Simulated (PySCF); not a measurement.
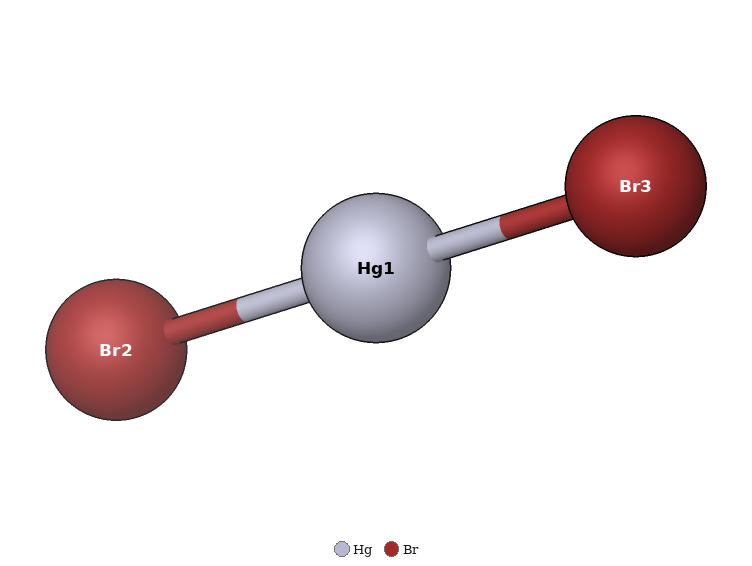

The atoms are numbered. The computed structure is the end point of a B3LYP/def2-SVP with core potentials optimisation.

Give the bond lengths.

```tsv
bond	length (Å)
Hg1–Br2	2.443
Hg1–Br3	2.443
```

Run time: the calculation behind this (3 atoms in its input) took 15 s of wall time on 4 threads (processor not recorded).
